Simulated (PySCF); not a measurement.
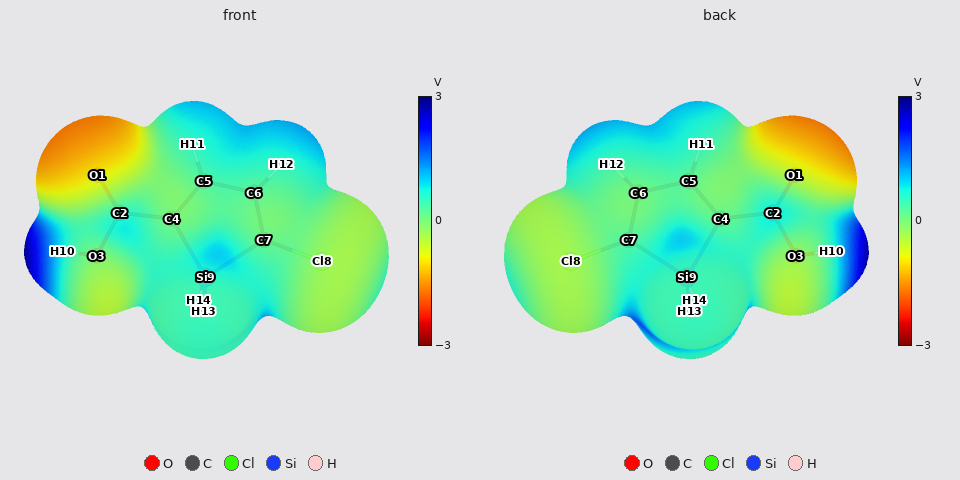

Figure. C₅H₅ClO₂Si (SMILES O=C(O)C1=CC=C(Cl)[SiH2]1). The electrostatic potential painted on the density surface at 0.002 e/bohr³, seen from the front and from behind; the colour scale runs from red (negative) to blue (positive).

Geometry: GFN2-xTB.

Level of theory: CAM-B3LYP/def2-SVPD, SCF density, gas phase (PySCF 2.14.0).

Input

```
{"job": {"kind": "uv", "xc": "CAM-B3LYP", "basis": "def2-SVPD", "nstates": 8, "ntriplets": 3}, "charge": 0, "multiplicity": 1}
O     -2.806244     0.713650     0.454965
C     -2.000245    -0.070340     0.014674
O     -2.372988    -1.264742    -0.498110
C     -0.560049     0.103162    -0.046107
C      0.069981     1.210701     0.407826
C      1.504938     1.237576     0.282669
C      2.043567     0.139845    -0.279010
Cl     3.723326    -0.037726    -0.522817
Si     0.685221    -1.130351    -0.735598
H     -3.337041    -1.355812    -0.444738
H     -0.460382     2.043290     0.846265
H      2.071679     2.090184     0.623305
H      0.823778    -2.352320     0.048084
H      0.613780    -1.327591    -2.178552
```

Run with:

```sh
OMP_NUM_THREADS=1 python probes_run.py task.json out
```

Question: Describe the electrostatic potential map.

Answer: The most negative region (about −1.7 V, or −39 kcal/mol for a unit charge) lies over O1, the most positive (about +2.7 V, or +62 kcal/mol for a unit charge) over H10. Cl8 shows a σ-hole: about +0.6 V, or +14 kcal/mol for a unit charge at the tip opposite its bond, against about −0.2 V on its flanks. O1 is a likely acceptor of a hydrogen bond.

Question: What dipole moment does the calculation give?

Answer: Its dipole moment is 1.14 D.

Cost: the TDDFT CAM-B3LYP/def2-SVPD run behind this (14 atoms in its input) needed 68 s of wall time on one thread of Arm Neoverse V2, with a peak memory of 1.1 GiB. The host was shared, so the time is rough.
